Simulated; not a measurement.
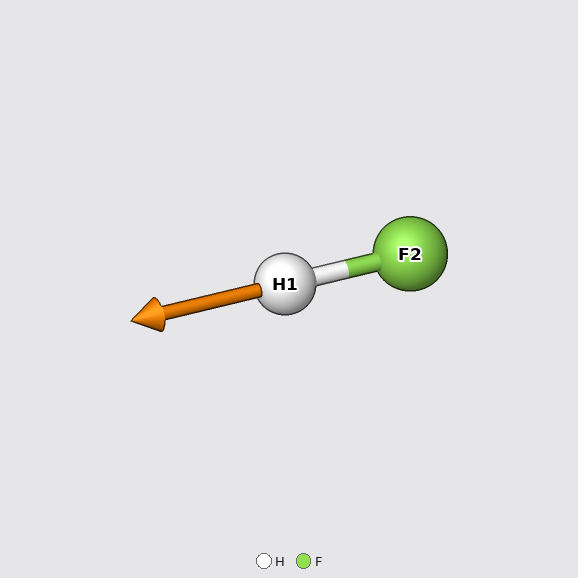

The arrows show one normal mode. Harmonic vibrations computed with RKS PBE0-D4/def2-TZVP at a stationary point of the same level.

Q: What kind of motion is it?

A: Mostly F–H stretching.

Q: Estimate its harmonic wavenumber.

A: 4153 cm⁻¹; it is mode 1 of 1 counted from the lowest.

The PBE0-D4/def2-TZVP vibrational analysis behind this (2 atoms in its input) took 0.7 s on 4 threads (processor not recorded). The program was a development build.
